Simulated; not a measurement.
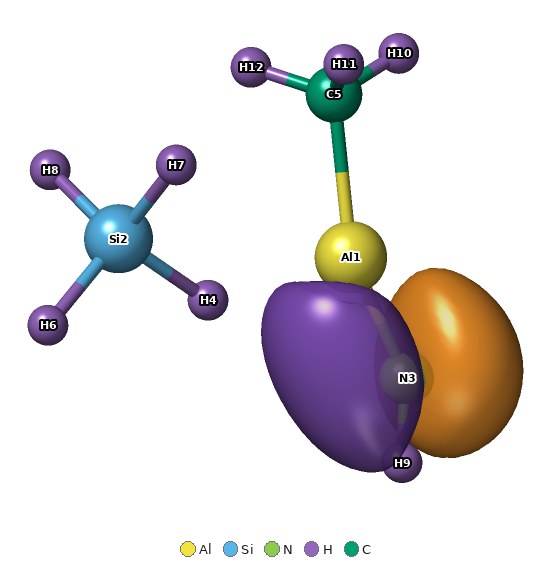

CH$_{4}$AlN···SiH$_{4}$. The HOMO−1 at ±0.15 Å⁻³ᐟ² (orange and purple are the two phases), seen at an oblique angle.

The product side of a reaction path; geometry: PBE0-D4/def2-TZVP.

Method: RKS PBE0-D4/def2-TZVPP.

```xyz
12

Al   -1.2696    0.3559   -0.6810
Si    1.5471   -1.3459    0.4788
N    -2.4025   -0.3216   -1.6581
H     0.2683   -1.2004   -0.3052
C    -0.4375    1.7456    0.3833
H     2.0429   -2.7265    0.2734
H     2.5178   -0.3483   -0.0307
H     1.2444   -1.0940    1.9076
H    -2.6777   -1.1498   -2.1508
H    -1.0449    2.6526    0.3408
H     0.5610    1.9877    0.0122
H    -0.3492    1.4447    1.4298
```

Question: Describe this orbital and give its energy.

Answer: By Hirshfeld shares it lies mainly on N3 (about 70 %) and Al1 (about 20 %). Its energy is −6.00 eV.

Timing: the PBE0-D4/def2-TZVPP run behind this (12 atoms in its input) took 5.5 s of wall time on 4 threads of Intel Xeon at 2.5 GHz. The host was shared with other jobs. The program was a development build.
